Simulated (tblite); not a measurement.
Run report: CH$_{3}$GeNO, dissociation calculation

CH$_{3}$GeNO, SMILES O=C=[N][GeH3], computed with IPEA1-xTB, U-SCC, GB solvent (tblite 0.8.0).

The geometry comes from this level: GFN2-xTB.

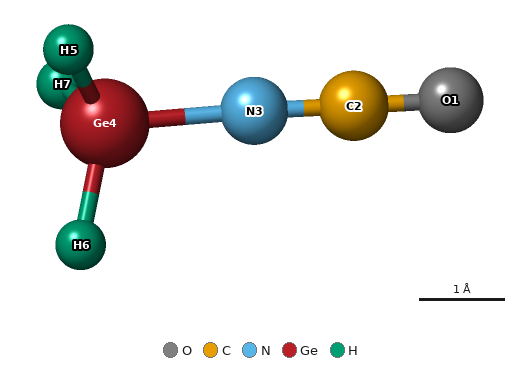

**Figure 1.** The input geometry (ball-and-stick view, seen at a tilt; atoms are numbered from 1 in the order of the input). Sticks mark near contacts.

Input file (xtb_job.py):
```python
"""IPEA1-xTB bond snapping energies"""
import json
import numpy as np
from tblite.interface import Calculator
from tblite.interface import symbols_to_numbers

symbols = list(map(str, np.loadtxt("geom.xyz", skiprows=2, usecols=0, dtype=str, ndmin=1)))
numbers = np.array(symbols_to_numbers(symbols))
positions = np.loadtxt("geom.xyz", skiprows=2, usecols=(1, 2, 3), ndmin=2) / 0.5291772

def run(atoms, charge, uhf):
    calc = Calculator("IPEA1-xTB", numbers[atoms], positions[atoms], charge=charge, uhf=uhf)
    calc.set("verbosity", 0)
    calc.add("spin-polarization", 1.0)
    calc.add("gb-solvation", 78.4, "still")
    return calc.singlepoint()

result = run(list(range(len(numbers))), 0, 0)
a, b = [0, 1, 2, 3, 4, 6], [5]  # atoms on either side of the bond
channels = [[0, 1, 0, 1], [1, 0, -1, 0]]  # charge and unpaired electrons of a, then of b
print(f"whole molecule: E = {result.get('energy'):.8f} Eh")
print("fragment a:", " ".join(symbols[i] for i in a), "  fragment b:", " ".join(symbols[i] for i in b))
de = []
for qa, na, qb, nb in channels:
    ea, eb = run(a, qa, na).get("energy"), run(b, qb, nb).get("energy")
    de.append(float(ea + eb - result.get("energy")))
    print(f"a({qa:+d}, {na}) + b({qb:+d}, {nb}): E(a) = {ea:.6f}, E(b) = {eb:.6f} Eh, snapping energy {de[-1] * 2625.4996:.3f} kJ/mol")
out = {k: np.asarray(result.get(k)).tolist() for k in ("energy", "gradient", "charges", "dipole", "orbital-energies", "orbital-occupations")}
out.update(symbols=symbols, positions=(positions * 0.529177210903).tolist(), snap=de)
json.dump(out, open("results.json", "w"))
```

File geom.xyz:
```
7
start geometry
O      1.551700    -1.990050     1.683020
C      0.971740    -1.224600     1.040140
N      0.384920    -0.432160     0.378440
Ge    -0.563470     0.712100    -0.604450
H      0.345360     1.864490    -0.874230
H     -1.745670     1.093390     0.223380
H     -0.944580    -0.023170    -1.846300
```

Hardware: 1 thread of Intel Xeon @ 2.50GHz (Skylake/Cascade Lake), 189 GiB of memory available, shared host.

Command:
```bash
python xtb_job.py
```

What the program printed:
```
whole molecule: E = -14.87735819 Eh
fragment a: O C N Ge H H   fragment b: H
a(+0, 1) + b(+0, 1): E(a) = -14.227998, E(b) = -0.422487 Eh, snapping energy 595.655 kJ/mol
a(+1, 0) + b(-1, 0): E(a) = -13.786180, E(b) = -0.821863 Eh, snapping energy 707.088 kJ/mol
```

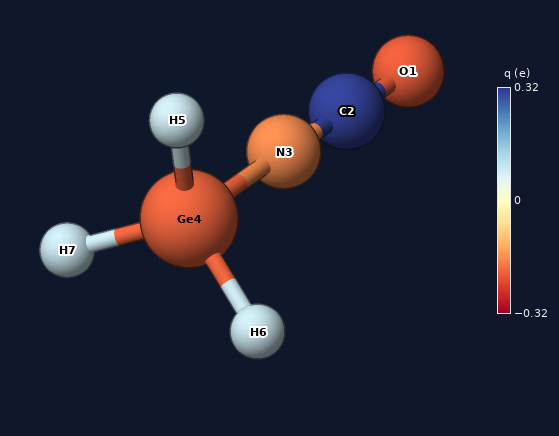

**Figure 2.** Mulliken charges, as the colour of each atom (ball-and-stick view, seen at a tilt; atoms are numbered from 1 in the order of the input). By element: O −0.20, C +0.30, N −0.16, Ge −0.20 and H +0.08 to +0.09 e.

Results in brief:

| quantity | value |
| --- | --- |
| outcome | converged |
| total energy | −14.877358 hartree |
| basis functions | 30 |
| largest force | 2.226 eV/Å |
| HOMO | −13.83 eV |
| LUMO | −8.25 eV |
| dipole moment | 2.19 D |
| wall time | 0.93 s |
| peak memory | 0.069 GiB |
